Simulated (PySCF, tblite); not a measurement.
# C6H9BCl2S: geometry, infrared bands and NMR shifts

What infrared bands and NMR shifts should C6H9BCl2S (`C#C[C@H](CB(Cl)Cl)SCC`) show?

Programs: tblite 0.8.0 and PySCF 2.14.0, with density-fitted response routines of our own. Each step states its level of theory. These are calculated values for one molecule in the gas phase, unless marked as measured. Atoms are numbered from 0 throughout.

**1. The starting structure**

19 atoms, charge 0, multiplicity 1; geometry from: force field or distance geometry start.

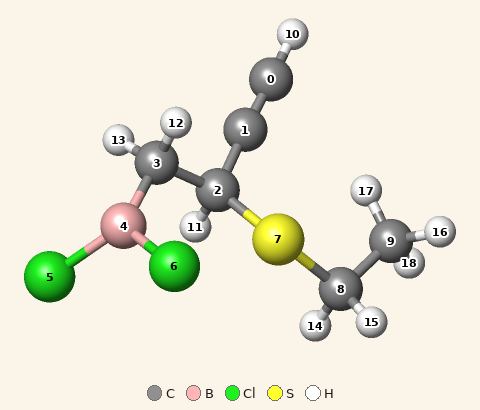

The starting geometry (carbon grey, boron pink, chlorine green, sulfur yellow, hydrogen white), atoms numbered.

**2. Optimising the geometry with GFN2-xTB**

What the job is given:

```
{"job": {"kind": "relax", "xc": "GFN2-xTB", "basis": "xTB"}, "charge": 0, "multiplicity": 1}
C     -0.351500     2.735000     0.592200
C     -0.597000     1.584000     0.269900
C     -0.839400     0.191800    -0.076900
C     -2.221400    -0.151600     0.455200
B     -2.561100    -1.657600     0.112500
Cl    -3.428200    -2.027700    -1.488600
Cl    -1.640500    -3.007400     0.944500
S      0.367500    -0.992500     0.440200
C      1.924600    -0.887500    -0.401100
C      2.639000     0.373100    -0.039100
H     -0.162000     3.752900     0.881500
H     -0.878600     0.166200    -1.204900
H     -2.248300    -0.055900     1.573000
H     -2.912900     0.552800    -0.045400
H      1.823400    -0.954000    -1.519400
H      2.551900    -1.751100    -0.075500
H      3.345100     0.210900     0.817900
H      1.926900     1.145700     0.232300
H      3.252600     0.782300    -0.877300
```

Run with:

```sh
$ OMP_NUM_THREADS=1 python probes_run.py task.json out
```

This one command runs all jobs of the session in turn.

The program printed:

```text
step      E/eV     max force
  0    -842.46043    2.708
  1    -842.81423    5.078
  2    -842.84047    5.697
  3    -843.12781    0.962
  4    -843.17806    0.790
  5    -843.23234    0.814
  6    -843.26674    0.582
  7    -843.30594    0.514
  8    -843.33175    0.494
  9    -843.35648    0.543
 10    -843.37983    0.443
 11    -843.40514    0.415
 12    -843.42988    0.394
 13    -843.45126    0.443
 14    -843.46855    0.375
 15    -843.48280    0.281
 16    -843.49560    0.264
 17    -843.50609    0.253
 18    -843.51303    0.199
 19    -843.51845    0.215
 20    -843.52416    0.233
 21    -843.52932    0.219
 22    -843.53324    0.147
 23    -843.53658    0.180
 24    -843.54034    0.187
 25    -843.54461    0.181
 26    -843.54828    0.150
 27    -843.55063    0.106
 28    -843.55228    0.093
 29    -843.55375    0.093
 30    -843.55509    0.099
 31    -843.55636    0.108
 32    -843.55772    0.088
 33    -843.55929    0.097
 34    -843.56094    0.087
 35    -843.56252    0.098
 36    -843.56411    0.100
 37    -843.56592    0.115
 38    -843.56783    0.117
 39    -843.56951    0.103
 40    -843.57098    0.109
 41    -843.57261    0.115
 42    -843.57476    0.126
 43    -843.57734    0.133
 44    -843.57983    0.139
 45    -843.58210    0.150
 46    -843.58474    0.153
 47    -843.58811    0.149
 48    -843.58783    0.270
 49    -843.59367    0.138
 50    -843.59569    0.134
 51    -843.59948    0.111
 52    -843.60135    0.110
 53    -843.60466    0.112
 54    -843.60593    0.071
 55    -843.60687    0.067
 56    -843.60761    0.065
 57    -843.60838    0.074
 58    -843.60896    0.063
 59    -843.60949    0.067
 60    -843.61014    0.075
 61    -843.61094    0.077
 62    -843.61169    0.070
 63    -843.61235    0.086
 64    -843.61297    0.054
 65    -843.61391    0.068
 66    -843.61449    0.074
 67    -843.61549    0.081
 68    -843.61676    0.109
 69    -843.61897    0.128
 70    -843.62203    0.146
 71    -843.62502    0.128
 72    -843.62461    0.216
 73    -843.62753    0.121
 74    -843.62853    0.100
 75    -843.63036    0.076
 76    -843.63176    0.075
 77    -843.63249    0.081
 78    -843.63305    0.058
 79    -843.63352    0.050
 80    -843.63407    0.041
 81    -843.63464    0.047
 82    -843.63514    0.039
 83    -843.63556    0.039
 84    -843.63592    0.038
 85    -843.63615    0.059
 86    -843.63643    0.049
 87    -843.63675    0.029
 88    -843.63707    0.036
 89    -843.63750    0.044
 90    -843.63786    0.039
 91    -843.63813    0.039
 92    -843.63835    0.041
 93    -843.63863    0.038
 94    -843.63885    0.043
 95    -843.63899    0.033
 96    -843.63907    0.017
 97    -843.63912    0.016
 98    -843.63918    0.015
 99    -843.63926    0.020
100    -843.63933    0.016
101    -843.63938    0.013
102    -843.63943    0.017
103    -843.63950    0.024
104    -843.63961    0.023
105    -843.63971    0.075
106    -843.63981    0.077
107    -843.63996    0.034
108    -843.64034    0.051
109    -843.64065    0.071
110    -843.64112    0.072
111    -843.64143    0.041
112    -843.64168    0.034
113    -843.64195    0.055
114    -843.64227    0.061
115    -843.64250    0.048
116    -843.64270    0.037
117    -843.64287    0.037
118    -843.64322    0.057
119    -843.64354    0.061
120    -843.64401    0.049
121    -843.64441    0.048
122    -843.64481    0.057
123    -843.64521    0.065
124    -843.64555    0.052
125    -843.64599    0.040
126    -843.64635    0.039
127    -843.64674    0.049
128    -843.64695    0.042
129    -843.64729    0.051
130    -843.64768    0.043
131    -843.64802    0.054
132    -843.64832    0.043
133    -843.64856    0.037
134    -843.64867    0.045
135    -843.64890    0.045
136    -843.64915    0.040
137    -843.64955    0.042
138    -843.64984    0.047
139    -843.65016    0.053
140    -843.65058    0.054
141    -843.65102    0.061
142    -843.65136    0.038
143    -843.65161    0.035
144    -843.65169    0.057
145    -843.65199    0.044
146    -843.65216    0.025
147    -843.65249    0.030
148    -843.65267    0.033
149    -843.65286    0.027
150    -843.65299    0.027
151    -843.65313    0.025
152    -843.65327    0.028
153    -843.65342    0.028
154    -843.65353    0.029
155    -843.65361    0.021
156    -843.65366    0.016
157    -843.65372    0.020
158    -843.65378    0.018
159    -843.65384    0.017
160    -843.65389    0.016
161    -843.65394    0.015
162    -843.65398    0.016
163    -843.65405    0.018
164    -843.65415    0.024
165    -843.65430    0.024
166    -843.65448    0.025
167    -843.65467    0.025
168    -843.65483    0.023
169    -843.65495    0.029
170    -843.65506    0.028
171    -843.65516    0.021
172    -843.65523    0.015
173    -843.65528    0.014
174    -843.65531    0.014
175    -843.65534    0.010
```

Step by step: (not every step is listed)

| step | energy from step 0 (eV) | largest force (eV/Å) |
| --- | --- | --- |
| 0 | 0.0000 | 2.7083 |
| 1 | -0.3538 | 5.0777 |
| 2 | -0.3800 | 5.6966 |
| 3 | -0.6674 | 0.9617 |
| 4 | -0.7176 | 0.7905 |
| 5 | -0.7719 | 0.8142 |
| 6 | -0.8063 | 0.5820 |
| 7 | -0.8455 | 0.5145 |
| 8 | -0.8713 | 0.4939 |
| 24 | -1.0799 | 0.1873 |
| 40 | -1.1105 | 0.1091 |
| 56 | -1.1472 | 0.0649 |
| 72 | -1.1642 | 0.2164 |
| 88 | -1.1766 | 0.0365 |
| 104 | -1.1792 | 0.0233 |
| 120 | -1.1836 | 0.0485 |
| 136 | -1.1887 | 0.0398 |
| 152 | -1.1928 | 0.0282 |
| 168 | -1.1944 | 0.0230 |
| 170 | -1.1946 | 0.0279 |
| 171 | -1.1947 | 0.0213 |
| 172 | -1.1948 | 0.0150 |
| 173 | -1.1948 | 0.0145 |
| 174 | -1.1949 | 0.0142 |
| 175 | -1.1949 | 0.0100 |

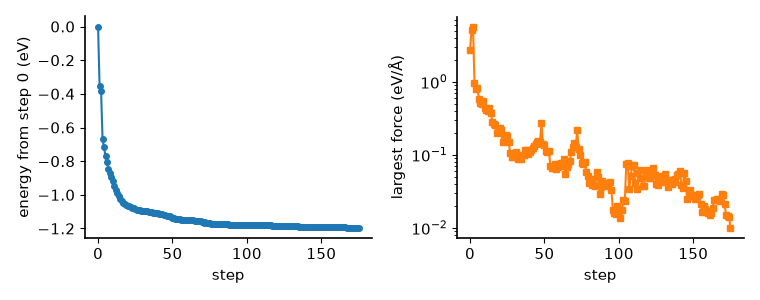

Energy and force, step by step.

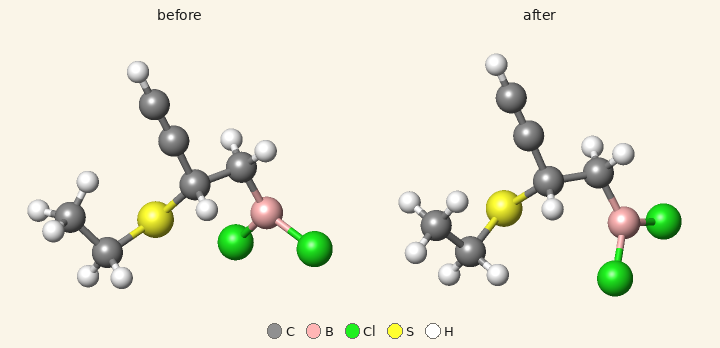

Before and after, at one scale.

Distances of close pairs at the start and the end, largest changes first:

| bond | before (Å) | after (Å) | change (Å) |
| --- | --- | --- | --- |
| B4–Cl5 | 1.858 | 1.718 | -0.140 |
| B4–Cl6 | 1.833 | 1.716 | -0.117 |
| C2–S7 | 1.768 | 1.857 | +0.089 |
| S7–C8 | 1.773 | 1.823 | +0.050 |
| C2–H11 | 1.129 | 1.093 | -0.036 |
| C9–H16 | 1.122 | 1.087 | -0.035 |
| C8–H14 | 1.125 | 1.091 | -0.034 |
| C3–H12 | 1.122 | 1.093 | -0.030 |

The next job starts from the end point, and lists it.

**3. Harmonic vibrations with GFN2-xTB**

What the job is given:

```
{"job": {"kind": "ir", "xc": "GFN2-xTB", "basis": "xTB"}, "charge": 0, "multiplicity": 1}
C     -0.353468     2.735410     0.983559
C     -0.529021     1.621668     0.580279
C     -0.711852     0.262985     0.134878
C     -2.109186    -0.267351     0.484366
B     -2.406527    -1.725771    -0.084331
Cl    -1.673753    -2.282083    -1.535111
Cl    -3.530081    -2.754232     0.706375
S      0.548097    -0.844461     0.932137
C      1.836973    -0.861039    -0.357261
C      2.576140     0.458939    -0.464997
H     -0.208151     3.717304     1.321877
H     -0.534199     0.188327    -0.941464
H     -2.227709    -0.237820     1.570185
H     -2.847292     0.437537     0.083562
H      1.359029    -1.139775    -1.297683
H      2.511066    -1.661564    -0.053001
H      3.032564     0.713314     0.488554
H      1.898978     1.263903    -0.743203
H      3.358588     0.383962    -1.217843
```

The program printed:

```text
mode    cm-1     km/mol
  1      15.3      0.23
  2      28.8      1.49
  3      49.8      1.04
  4      79.1      0.46
  5      86.5      0.68
  6     126.8      0.43
  7     158.7      1.26
  8     196.8      2.62
  9     230.3      3.00
 10     239.1      6.82
 11     255.6      0.97
 12     307.9      1.92
 13     338.4      4.99
 14     373.8      2.68
 15     421.0      3.00
 16     447.1      2.23
 17     566.3      5.55
 18     612.0     23.31
 19     665.5     23.57
 20     681.1      2.67
 21     685.2      2.53
 22     741.3     84.94
 23     791.8     17.03
 24     844.4     50.56
 25     981.2     58.29
 26    1007.3     52.66
 27    1015.2      7.30
 28    1029.6      0.23
 29    1060.9     10.95
 30    1079.3      1.69
 31    1103.5     10.62
 32    1185.5     11.65
 33    1207.8     30.42
 34    1227.1      1.72
 35    1256.1     14.36
 36    1300.0     17.03
 37    1409.9      5.08
 38    1442.9     14.88
 39    1447.7      1.36
 40    1486.2      5.14
 41    1496.2      2.99
 42    2280.0      6.18
 43    2924.0      7.31
 44    2927.3     16.60
 45    2967.4     16.10
 46    2984.9     10.34
 47    2999.0      5.88
 48    3024.6     33.41
 49    3037.3     20.81
 50    3047.5     12.26
 51    3399.7      6.75
```

Which atoms move in the most intense modes:

| cm⁻¹ | km/mol | atoms |
| --- | --- | --- |
| 612 | 23.3 | H10 37 %, C2 25 %, S7 17 % |
| 666 | 23.6 | H10 76 %, C0 10 % |
| 741 | 84.9 | B4 64 % |
| 844 | 50.6 | B4 23 %, C3 21 %, H13 20 %, H12 13 % |
| 981 | 58.3 | B4 37 %, C2 22 %, C3 22 % |
| 1007 | 52.7 | C2 29 %, B4 27 %, C3 16 % |
| 1208 | 30.4 | H11 45 %, H13 26 %, C3 12 % |
| 3025 | 33.4 | H18 92 % |

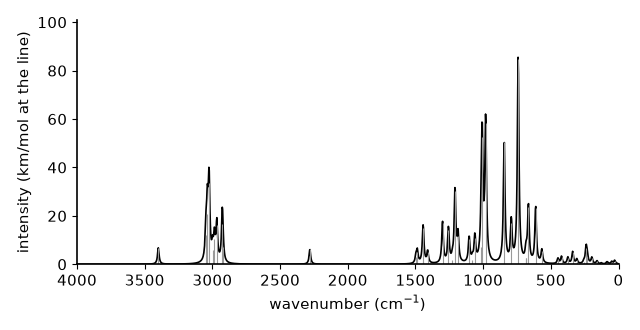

The infrared spectrum from these modes, unscaled. Lines are broadened to a width of 14 cm⁻¹ (Lorentzian).

**4. NMR shieldings: PBE0/pcSseg-1**

Same as in step 3 but for these lines:

```diff
@@ -1,2 +1,2 @@
-{"job": {"kind": "ir", "xc": "GFN2-xTB", "basis": "xTB"}, "charge": 0, "multiplicity": 1}
+{"job": {"kind": "nmr", "xc": "PBE0", "basis": "pcSseg-1"}, "charge": 0, "multiplicity": 1}
 C     -0.353468     2.735410     0.983559
```

With the program's defaults for keys left out, this is: GIAO PBE0/pcSseg-1 NMR shielding, non-relativistic, gas phase.

The program printed:

```text
coarse grid: 18056 points
cycle   1  E = -1576.5420431001  dE =  1.245e+00  |g| = 4.744e-01  |ddm| = 4.211e+00
cycle   2  E = -1576.5429321272  dE = -8.890e-04  |g| = 4.886e-01  |ddm| = 1.095e+00
cycle   3  E = -1576.6000003097  dE = -5.707e-02  |g| = 1.041e-01  |ddm| = 5.416e-01
cycle   4  E = -1576.6019893387  dE = -1.989e-03  |g| = 6.112e-02  |ddm| = 1.548e-01
cycle   5  E = -1576.6028566493  dE = -8.673e-04  |g| = 1.623e-02  |ddm| = 5.468e-02
cycle   6  E = -1576.6029195937  dE = -6.294e-05  |g| = 3.816e-03  |ddm| = 2.177e-02
cycle   7  E = -1576.6029230490  dE = -3.455e-06  |g| = 1.133e-03  |ddm| = 4.710e-03
final grid: 162048 points
cycle   8  E = -1576.6622613779  dE = -5.358e-05  |g| = 9.870e-03  |ddm| = 5.744e-02
cycle   9  E = -1576.6622491012  dE =  1.228e-05  |g| = 1.185e-02  |ddm| = 2.217e-02
cycle  10  E = -1576.6622842747  dE = -3.517e-05  |g| = 1.662e-03  |ddm| = 1.385e-02
cycle  11  E = -1576.6622847617  dE = -4.869e-07  |g| = 8.280e-04  |ddm| = 2.430e-03
cycle  12  E = -1576.6622849275  dE = -1.659e-07  |g| = 1.428e-04  |ddm| = 6.688e-04
cycle  13  E = -1576.6622849323  dE = -4.739e-09  |g| = 3.529e-05  |ddm| = 1.996e-04
cycle  14  E = -1576.6622849326  dE = -2.951e-10  |g| = 9.718e-06  |ddm| = 5.390e-05
converged SCF energy = -1576.6622849326

GIAO shielding tensors (ppm)
atom      isotropic    diamagn.    paramagn.     s11        s22        s33       span
  0 C      105.630     258.619    -152.990     40.222     52.122    224.544    184.322
  1 C       94.446     259.028    -164.583    -17.737     -1.118    302.192    319.930
  2 C      146.159     249.680    -103.521    134.004    143.282    161.190     27.186
  3 C      145.764     249.280    -103.516    120.889    146.231    170.172     49.283
  4 B       38.983     187.816    -148.833     -1.883     32.260     86.573     88.456
  5 Cl     689.550    1147.544    -457.994    388.606    736.197    943.846    555.240
  6 Cl     656.925    1144.895    -487.970    358.551    725.028    887.196    528.645
  7 S      383.659    1058.295    -674.635    178.773    360.335    611.870    433.097
  8 C      147.336     251.338    -104.002    136.183    137.081    168.743     32.560
  9 C      167.783     247.707     -79.924    150.425    168.562    184.363     33.938
 10 H       29.636      34.475      -4.839     24.674     25.092     39.143     14.469
 11 H       28.401      31.798      -3.397     25.524     28.575     31.105      5.581
 12 H       29.462      30.068      -0.605     25.408     29.780     33.200      7.792
 13 H       29.791      28.084       1.707     24.825     29.150     35.397     10.572
 14 H       28.788      31.969      -3.181     22.487     30.296     33.580     11.094
 15 H       29.216      30.512      -1.295     23.266     27.761     36.622     13.356
 16 H       30.354      29.636       0.719     26.499     28.333     36.231      9.733
 17 H       29.772      30.826      -1.055     24.421     31.133     33.760      9.339
 18 H       30.318      27.898       2.420     25.241     27.166     38.547     13.306
```

Run time: 76 s. Hardware: 1 thread of Arm Neoverse V1, shared host; peak memory 1 GiB.

The references, computed at this level on geometries of the same kind, shield at (ppm): 1H TMS 31.72, 13C TMS 186.9, 11B BF3·OEt2 100.1, 33S CS2 504, 35Cl HCl 950. Their shielding less the atom's gives the shift. The references are single molecules in the gas phase. Atoms listed in one row are averaged.

| atoms | environment | σ (ppm) | δ (ppm) | δ scaled to CDCl3 |
| --- | --- | --- | --- | --- |
| C1 | alkyne carbon | 94.4 | 92.5 | 88.3 |
| C0 | terminal alkyne carbon | 105.6 | 81.3 | 77.4 |
| C3 | sp3 CH2 bonded to B | 145.8 | 41.2 | 38.3 |
| C2 | propargylic sp3 CH bonded to S | 146.2 | 40.8 | 33.5 |
| C8 | sp3 CH2 bonded to S | 147.3 | 39.6 | 32.3 |
| C9 | methyl carbon | 167.8 | 19.1 | 16.8 |
| H11 | hydrogen on a propargylic sp3 CH bonded to S | 28.40 | 3.32 | 3.23 |
| H14 | hydrogen on an sp3 CH2 bonded to S | 28.79 | 2.93 | 2.87 |
| H15 | hydrogen on an sp3 CH2 bonded to S | 29.22 | 2.50 | 2.46 |
| H12 | hydrogen on an sp3 CH2 bonded to B | 29.46 | 2.25 | 2.23 |
| H10 | hydrogen on a terminal alkyne carbon | 29.64 | 2.08 | 2.07 |
| H13 | hydrogen on an sp3 CH2 bonded to B | 29.79 | 1.93 | 1.92 |
| H16, H17, H18 | hydrogen on a methyl carbon | 30.15 | 1.57 | 1.58 |
| B4 | boron bonded to C, 2 Cl | 39.0 | 61.1 | – |
| Cl5, Cl6 | chlorine bonded to B | 673 | 277 | – |
| S7 | sulfide sulfur | 384 | 120 | – |

The scaled column applies a straight-line fit of computed shieldings to shifts measured in CDCl3, with any fitted terms for Cl, Br or S neighbours (root-mean-square error 0.16 ppm for H, 1.9 ppm for C).

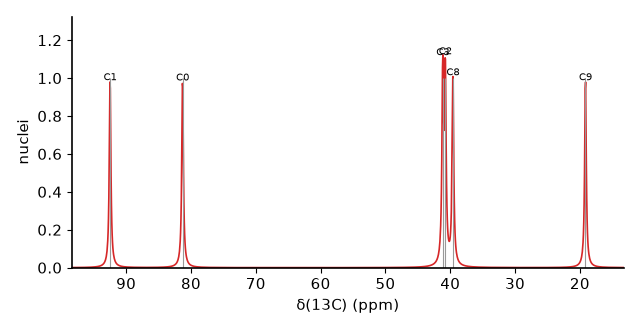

13C lines at the computed shifts, without couplings. Lines are broadened to a width of 0.29 ppm (Lorentzian).

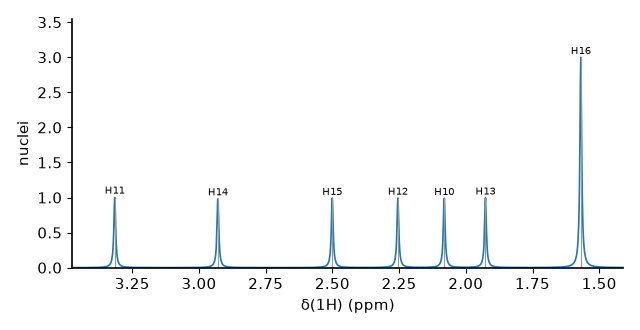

1H lines at the computed shifts, without couplings. Lines are broadened to a width of 0.01 ppm (Lorentzian).

Charges from the same density, by scheme (e):

| atoms | Mulliken | IAO | Hirshfeld | ESP fit |
| --- | --- | --- | --- | --- |
| C0 | -0.38 | -0.24 | -0.11 | -0.30 |
| C1 | 0.38 | -0.03 | -0.05 | -0.33 |
| C2 | -0.46 | -0.18 | -0.02 | 0.55 |
| C3 | -0.34 | -0.41 | -0.15 | -0.42 |
| B4 | 0.48 | 0.15 | 0.17 | 0.13 |
| Cl5, Cl6 | -0.17 | -0.03 | -0.04 | -0.09 |
| S7 | 0.03 | 0.07 | 0.01 | -0.27 |
| C8 | -0.37 | -0.32 | -0.07 | -0.03 |
| C9 | -0.26 | -0.42 | -0.12 | -0.14 |

Hirshfeld charges:

C0 -0.11; C1 -0.05; C2 -0.02; C3 -0.15; B4 0.17; Cl5 -0.04; Cl6 -0.05; S7 0.01; C8 -0.07; C9 -0.12; H10 0.09; H11 0.04; H12 0.04; H13 0.05; H14 0.03; H15 0.05; H16 0.04; H17 0.03; H18 0.04

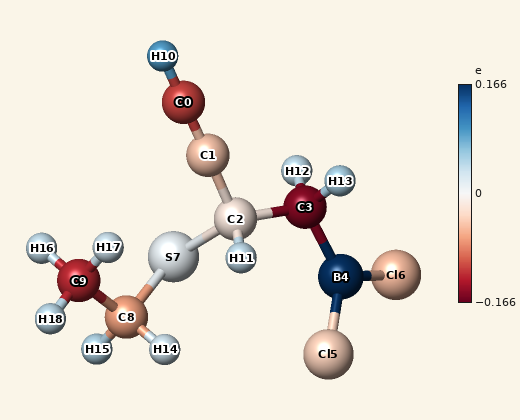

Hirshfeld charges, as colours on the atoms.

Mayer bond orders: C0–C1 2.48, C1–C2 0.99, C2–C3 1.01, C3–B4 1.00, B4–Cl5 1.17, B4–Cl6 1.19, C2–S7 1.04, S7–C8 1.00, C8–C9 1.02.

Orbitals, density, ELF and potential are computed afterwards from the orbital file.

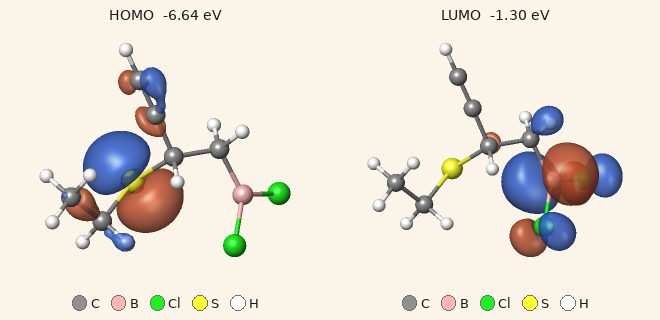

Frontier orbitals at PBE0/pcSseg-1; each surface holds 70 % of the orbital's density, blue and red mark the sign.

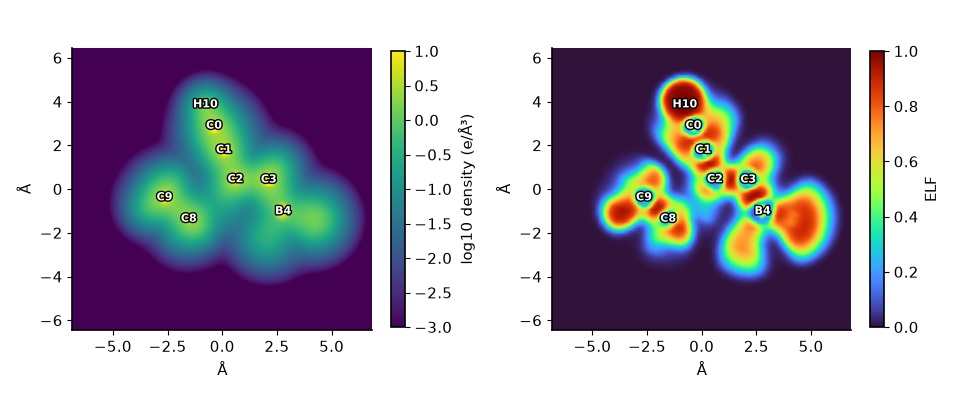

Density (left) and ELF (right) in a plane through or near 8 of the atoms.

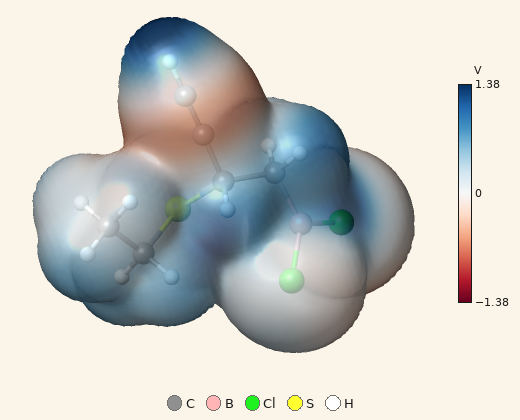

The potential that a unit positive charge feels on the 0.002 e/bohr³ surface, from -1.08 V near S7 to 1.38 V near H10.

**5. Summary of results**

| quantity | value |
| --- | --- |
| strongest single infrared mode (GFN2-xTB) | 741 cm⁻¹, 85 km/mol |
| zero-point energy (GFN2-xTB) | 84.7 kcal/mol |
| 13C shifts against TMS (PBE0/pcSseg-1) | 92.5, 81.3, 41.2, 40.8, 39.6, 19.1 ppm |
| 1H shifts against TMS (PBE0/pcSseg-1, means over atoms taken as alike) | 3.32, 2.93, 2.50, 2.25, 2.08, 1.93, 1.57 ppm |
| 11B shifts against BF3·OEt2 (PBE0/pcSseg-1) | 61.1 ppm |
| 35Cl shifts against HCl (PBE0/pcSseg-1, means over atoms taken as alike) | 277 ppm |
| 33S shifts against CS2 (PBE0/pcSseg-1) | 120 ppm |
| surface potential, least and greatest | -1.08 V and 1.38 V |

What this shows: Relaxing lowered the energy by 1.195 eV in 175 steps; the close pair that moved most is B4–Cl5, from 1.858 to 1.718 Å. No mode is imaginary among the 51: a minimum at this level. The strongest single mode, at 741 cm⁻¹, moves mainly B4. GFN2-xTB is a fitted tight-binding method: band positions and strengths are rough. Its intensities can rank the bands wrongly. At PBE0/pcSseg-1: The widest tensor belongs to Cl5, Cl6: span 542 ppm, with a paramagnetic part of -473 ppm. At PBE0/pcSseg-1, counted by nearest atom on the grid, the HOMO lies on S7 75 %, the LUMO on B4 57 %; Cl5, Cl6 about 13 % each.
